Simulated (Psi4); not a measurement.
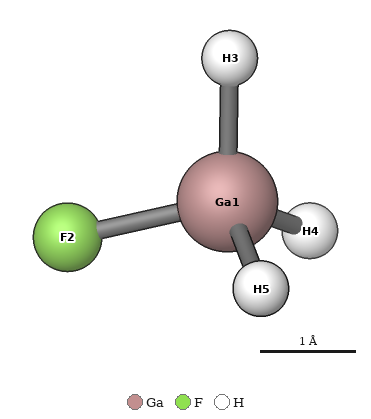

Fig. 1: The structure (ball-and-stick view, seen at a tilt; atoms are numbered from 1 in the order of the input). Sticks mark near contacts.

# Run report: GaH₃F (charge −1), property calculation

- system: GaH₃F, charge −1
- method: PBE/pcseg-0, RKS (Psi4 1.11)

The geometry comes from this level: GFN2-xTB.

### Input (input.dat)
```
memory 1.6 GB

molecule {
  -1 1
  Ga    -0.001630     0.000950    -0.092090
  F      0.012090    -0.018880     1.687450
  H      1.487040     0.011700    -0.540050
  H     -0.751680     1.294240    -0.514180
  H     -0.745820    -1.288010    -0.541120
  symmetry c1
}

set basis pcseg-0
set reference rks
set puream true
set scf_type pk
set dft_radial_points 99
set dft_spherical_points 590

e, wfn = energy('pbe', return_wfn=True)
oeprop(wfn, 'DIPOLE', 'QUADRUPOLE', 'MULLIKEN_CHARGES', 'LOWDIN_CHARGES', title='PBE')
```

Run on 1 thread of Intel Xeon (Granite Rapids), 16 GiB of memory available, shared host.

Command:
```bash
psi4 -i input.dat -o output.dat -n 1
```

### The program's output
```
Psi4 1.11 release

   => Loading Basis Set <=

    Name: PCSEG-0
    Role: ORBITAL
    Keyword: BASIS

         ---------------------------------------------------------
                                   SCF
                              RKS Reference
                        1 Threads,   1525 MiB Core
         ---------------------------------------------------------

  ==> Geometry <==

    Molecular point group: c1
    Full point group: C1

    Geometry (in Angstrom), charge = -1, multiplicity = 1:

       Center              X                  Y                   Z               Mass
    ------------   -----------------  -----------------  -----------------  -----------------
         GA          -0.002804306234     0.003975266225    -0.357118488670    68.925573500000
         F            0.010915693766    -0.015854733775     1.422421511330    18.998403162730
         H            1.485865693766     0.014725266225    -0.805078488670     1.007825032230
         H           -0.752854306234     1.297265266225    -0.779208488670     1.007825032230
         H           -0.746994306234    -1.284984733775    -0.806148488670     1.007825032230

  Running in c1 symmetry.

  Rotational constants: A =      2.50887  B =      0.32102  C =      0.32096 [cm^-1]
  Rotational constants: A =  75214.12693  B =   9623.96884  C =   9622.07708 [MHz]
  Nuclear repulsion =  120.580453360537604

  Charge       = -1
  Multiplicity = 1
  Electrons    = 44
  Nalpha       = 22
  Nbeta        = 22

  ==> Algorithm <==

  SCF Algorithm Type is PK.
  DIIS enabled.
  MOM disabled.
  Fractional occupation disabled.
  Guess Type is SAD.
  Energy threshold   = 1.00e-06
  Density threshold  = 1.00e-06
  Integral threshold = 1.00e-12

  ==> Primary Basis <==

  Basis Set: PCSEG-0
    Blend: PCSEG-0
    Number of shells: 21
    Number of basis functions: 37
    Number of Cartesian functions: 38
    Spherical Harmonics?: true
    Max angular momentum: 2

  ==> DFT Potential <==

   => LibXC <=

    Version 7.1.2

   => Composite Functional: PBE <=

    PBE GGA Exchange-Correlation Functional

    Deriv               =              1
    GGA                 =           TRUE
    Meta                =          FALSE

    Exchange Hybrid     =          FALSE
    MP2 Hybrid          =          FALSE

   => Exchange Functionals <=

    1.0000     XC_GGA_X_PBE

   => Correlation Functionals <=

    1.0000     XC_GGA_C_PBE

   => LibXC Density Thresholds  <==

    XC_GGA_C_PBE:  1.00E-12
    XC_GGA_X_PBE:  1.00E-15

   => Molecular Quadrature <=

    Radial Scheme          =       TREUTLER
    Pruning Scheme         =           NONE
    Nuclear Scheme         =       TREUTLER

    Blocking Scheme        =         OCTREE
    BS radius alpha        =              1
    Pruning alpha          =              1
    Radial Points          =             99
    Spherical Points       =            590
    Total Points           =         279067
    Total Blocks           =           2070
    Max Points             =            256
    Max Functions          =             37
    Weights Tolerance      =       1.00E-15

  ==> Integral Setup <==

  Using in-core PK algorithm.
   Calculation information:
      Number of atoms:                   5
      Number of AO shells:              21
      Number of primitives:             41
      Number of atomic orbitals:        38
      Number of basis functions:        37

      Integral cutoff                 1.00e-12
      Number of threads:                 1

  Performing in-core PK
  Using 494912 doubles for integral storage.
  We computed 25917 shell quartets total.
  Whereas there are 26796 unique shell quartets.

  ==> DiskJK: Disk-Based J/K Matrices <==

    J tasked:                  Yes
    K tasked:                   No
    wK tasked:                  No
    Memory [MiB]:              911
    Schwarz Cutoff:          1E-12

  Cached 100.0% of DFT collocation blocks in 0.228 [GiB].

  Minimum eigenvalue in the overlap matrix is 3.1491142059E-02.
  Reciprocal condition number of the overlap matrix is 8.8153401078E-03.
    Using symmetric orthogonalization.

  ==> Pre-Iterations <==

  SCF Guess: Superposition of Atomic Densities via on-the-fly atomic UHF (no occupation information).

   -------------------------
    Irrep   Nso     Nmo
   -------------------------
     A         37      37
   -------------------------
    Total      37      37
   -------------------------

  ==> Iterations <==

                        Total Energy        Delta E     RMS |[F,P]|

   @RKS iter SAD: -2019.92142767755104   -2.01992e+03   0.00000e+00
   @RKS iter   1: -2022.30337868438801   -2.38195e+00   3.92767e-02 ADIIS/DIIS
   @RKS iter   2: -2001.19883254388924    2.11045e+01   2.16255e-01 ADIIS
   @RKS iter   3: -2023.14311074654643   -2.19443e+01   2.08978e-02 ADIIS/DIIS
   @RKS iter   4: -2023.46612053249305   -3.23010e-01   3.56567e-03 ADIIS/DIIS
   @RKS iter   5: -2023.46720179028034   -1.08126e-03   4.01550e-03 ADIIS/DIIS
   @RKS iter   6: -2023.47440534284965   -7.20355e-03   2.89617e-04 ADIIS/DIIS
   @RKS iter   7: -2023.47450321568795   -9.78728e-05   3.66845e-05 DIIS
   @RKS iter   8: -2023.47450419581310   -9.80125e-07   4.33743e-06 DIIS
   @RKS iter   9: -2023.47450420882433   -1.30112e-08   2.84275e-07 DIIS
  Energy and wave function converged.

  ==> Post-Iterations <==

   Electrons on quadrature grid:
      Ntotal   =   44.0000001561 ; deviation = 1.561e-07

    Orbital Energies [Eh]
    ---------------------

    Doubly Occupied:

       1A   -370.417119     2A    -44.540586     3A    -39.877795
       4A    -39.877558     5A    -39.877558     6A    -23.941206
       7A     -4.905039     8A     -3.330986     9A     -3.330365
      10A     -3.330359    11A     -0.753275    12A     -0.459500
      13A     -0.459465    14A     -0.454930    15A     -0.451276
      16A     -0.451268    17A     -0.193075    18A     -0.074274
      19A     -0.074185    20A     -0.072320    21A     -0.013830
      22A     -0.013661

    Virtual:

      23A      0.233800    24A      0.297955    25A      0.298323
      26A      0.304427    27A      0.357560    28A      0.756784
      29A      0.757114    30A      0.871916    31A      0.979442
      32A      1.036784    33A      1.037111    34A      1.654922
      35A      2.013503    36A      2.013759    37A      2.220970

    Final Occupation by Irrep:
              A
    DOCC [    22 ]
    NA   [    22 ]
    NB   [    22 ]

  @RKS Final Energy: -2023.47450420882433

   => Energetics <=

    Nuclear Repulsion Energy =            120.5804533605376037
    One-Electron Energy =               -3073.7304672830659911
    Two-Electron Energy =                1016.0856326626302462
    DFT Exchange-Correlation Energy =     -86.4101229489264995
    Empirical Dispersion Energy =           0.0000000000000000
    VV10 Nonlocal Energy =                  0.0000000000000000
    Total Energy =                      -2023.4745042088243281

Computation Completed

Properties will be evaluated at   0.000000,   0.000000,   0.000000 [a0]

Properties computed using the SCF density matrix

 Multipole Moments:

 ------------------------------------------------------------------------------------
     Multipole            Electronic (a.u.)      Nuclear  (a.u.)        Total (a.u.)
 ------------------------------------------------------------------------------------

 L = 1.  Multiply by 2.5417464519 to convert [e a0] to [Debye]
 Dipole X            :          0.0021222           -0.0050553           -0.0029331
 Dipole Y            :         -0.0152402            0.0142607           -0.0009794
 Dipole Z            :          1.3624904           -1.2459248            0.1165655
 Magnitude           :                                                    0.1166066

 ------------------------------------------------------------------------------------

	total time  =          3 seconds =       0.05 minutes

Properties will be evaluated at   0.000000,   0.000000,   0.000000 [a0]

Properties computed using the PBE density matrix

 Multipole Moments:

 ------------------------------------------------------------------------------------
     Multipole            Electronic (a.u.)      Nuclear  (a.u.)        Total (a.u.)
 ------------------------------------------------------------------------------------

 L = 1.  Multiply by 2.5417464519 to convert [e a0] to [Debye]
 Dipole X            :          0.0021222           -0.0050553           -0.0029331
 Dipole Y            :         -0.0152402            0.0142607           -0.0009794
 Dipole Z            :          1.3624904           -1.2459248            0.1165655
 Magnitude           :                                                    0.1166066

 L = 2.  Multiply by 1.3450342976 to convert [e a0^2] to [Debye ang]
 Quadrupole XX       :        -35.2810025           11.9055842          -23.3754183
 Quadrupole XY       :         -0.0159430            0.0114315           -0.0045115
 Quadrupole XZ       :         -0.5970965            0.5833917           -0.0137048
 Quadrupole YY       :        -35.2910026           11.9168291          -23.3741736
 Quadrupole YZ       :          0.8513130           -0.8348596            0.0164534
 Quadrupole ZZ       :       -110.5590425           85.9493928          -24.6096497
 Traceless XX        :         25.0960134          -24.6850178            0.4109955
 Traceless YY        :         25.0860133          -24.6737730            0.4122403
 Traceless ZZ        :        -50.1820266           49.3587908           -0.8232358

 ------------------------------------------------------------------------------------
  Mulliken Charges: (a.u.)
   Center  Symbol    Alpha    Beta     Spin     Total
       1    GA    15.28523 15.28523  0.00000  0.42955
       2     F     4.75974  4.75974  0.00000 -0.51947
       3     H     0.65167  0.65167  0.00000 -0.30334
       4     H     0.65166  0.65166  0.00000 -0.30332
       5     H     0.65170  0.65170  0.00000 -0.30340

   Total alpha = 22.00000, Total beta = 22.00000, Total charge = -1.00000

  Lowdin Charges: (a.u.)
   Center  Symbol    Alpha    Beta     Spin     Total
       1    GA    15.37354 15.37354  0.00000  0.25291
       2     F     4.73866  4.73866  0.00000 -0.47732
       3     H     0.62930  0.62930  0.00000 -0.25859
       4     H     0.62925  0.62925  0.00000 -0.25851
       5     H     0.62925  0.62925  0.00000 -0.25849

  Total alpha = 22.00000, Total beta = 22.00000, Total charge = -1.00000

    Psi4 run time: 0:00:03.18
```

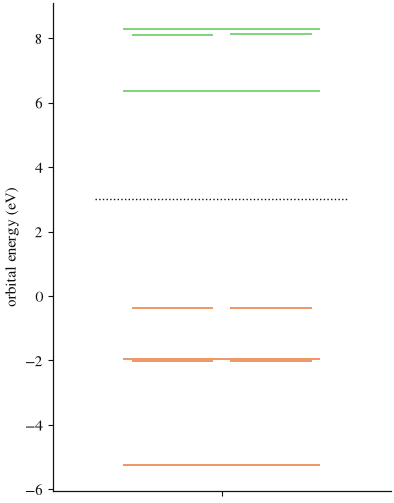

Fig. 2: Orbital energies near the frontier; the dotted line parts filled from empty levels, and levels within 0.02 eV of each other stand side by side. Highest filled −0.37 eV, lowest empty 6.36 eV, 6.73 eV apart.

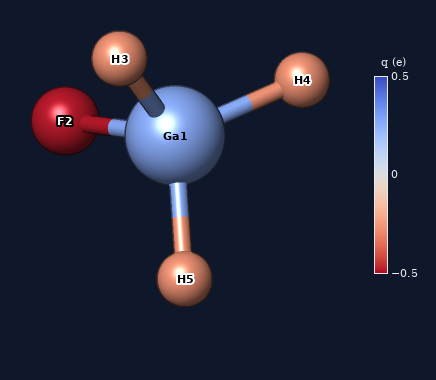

Fig. 3: Löwdin charges, as the colour of each atom (ball-and-stick view, seen at a tilt; atoms are numbered from 1 in the order of the input). By element: Ga +0.25, F −0.48 and H −0.26 e.

### Key numbers

| quantity | value |
| --- | --- |
| outcome | converged |
| total energy | −2023.474504 hartree |
| basis functions | 37 |
| HOMO | −0.37 eV |
| LUMO | 6.36 eV |
| wall time | 4.2 s |
| peak memory | 0.47 GiB |
